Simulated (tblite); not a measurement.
Energy and gradient calculation of BSiH₆O

System: BSiH₆O, multiplicity 2.
Method: GFN1-xTB, R-SCC (tblite 0.8.0).

The geometry comes from this level: GFN2-xTB.

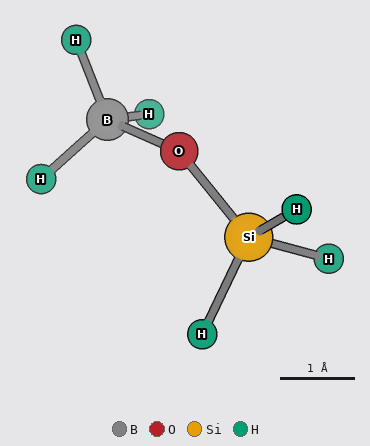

Figure 1. The structure (ball-and-stick view, seen at a tilt). Bond lengths as drawn: B–H 1.22 Å, B–O 1.50 Å, H–Si 1.48 to 1.49 Å and O–Si 1.55 Å.

Input file (run.py)
```python
import json
import numpy as np
from ase import Atom, Atoms
from tblite.ase import TBLite
from ase.units import kJ, mol as mol_
from ase.units import Debye

atoms = Atoms([
    Atom("B", (-0.667570, 1.032230, -0.868430)),
    Atom("O", (0.417070, 0.150870, -0.319530)),
    Atom("Si", (0.662910, -0.934770, 0.764320)),
    Atom("H", (-1.572440, 0.335800, -1.295160)),
    Atom("H", (-0.178010, 1.691880, -1.764450)),
    Atom("H", (-1.082030, 1.757900, 0.019310)),
    Atom("H", (2.090500, -1.320000, 0.639400)),
    Atom("H", (-0.126890, -2.190450, 0.644590)),
    Atom("H", (0.456470, -0.523470, 2.179950)),
])
start = atoms.get_positions()

atoms.calc = TBLite(method="GFN1-xTB", multiplicity=2, accuracy=0.1, verbosity=0)
print(f"Potential energy: {atoms.get_potential_energy() / (kJ / mol_):.6f} kJ/mol")
print(f"Dipole: {np.linalg.norm(atoms.get_dipole_moment()) / Debye:.4f} D")
print("Charges:", np.round(atoms.get_charges(), 4))
print("Forces (eV/angstrom):")
for a, F in zip(atoms, atoms.get_forces()):
    print(f"{a.symbol:<2} {F[0]:11.6f} {F[1]:11.6f} {F[2]:11.6f}")
json.dump(dict(energy=atoms.get_potential_energy(), forces=atoms.get_forces().tolist(), dipole=atoms.get_dipole_moment().tolist(), charges=atoms.get_charges().tolist(),
               symbols=atoms.get_chemical_symbols(), start=start.tolist(), final=atoms.positions.tolist()), open("results.json", "w"))
```

Hardware: 1 thread of Intel Xeon @ 2.70GHz, 189 GiB of memory available, shared host.

Launch command:
```bash
python run.py
```

The program's output
```
Potential energy: -29359.910461 kJ/mol
Dipole: 0.9379 D
Charges: [ 0.2759 -0.3879  0.358  -0.0279 -0.0127 -0.0274 -0.0558 -0.0611 -0.061 ]
Forces (eV/angstrom):
B     0.721878   -0.333747    0.089143
O    -1.634626    1.205700   -0.692877
Si    1.247888   -2.090950    1.801320
H     0.052223    0.155151   -0.132819
H    -0.184947    0.109954   -0.047237
H     0.036641    0.103772   -0.182387
H    -0.421429    0.160259   -0.012039
H     0.160043    0.546041   -0.225648
H     0.022330    0.143820   -0.597455
```

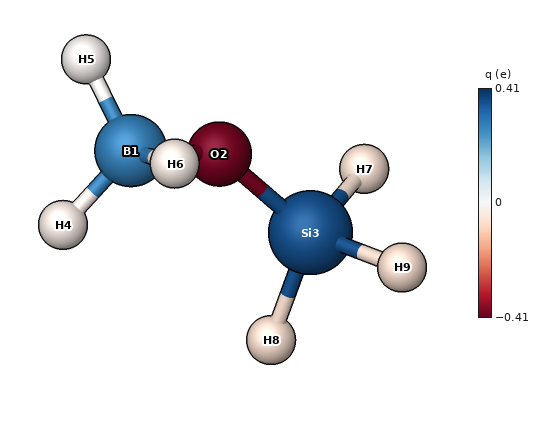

Figure 2. Mulliken charges, as the colour of each atom (ball-and-stick view, seen at a tilt; atoms are numbered from 1 in the order of the input). By element: B +0.28, O −0.39, Si +0.36 and H −0.06 to −0.01 e.

Results in brief

| quantity | value |
| --- | --- |
| outcome | converged |
| total energy | −11.182599 hartree |
| largest force | 3.029 eV/Å |
| dipole moment | 0.94 D |
| peak memory | 0.067 GiB |

Notes

The record of the run, not the program, notes: no spin polarisation.

Cost: the tblite run behind this (9 atoms in its input) took 0.27 s of wall time on one thread of Intel Xeon at 2.7 GHz. The machine was shared with other jobs.
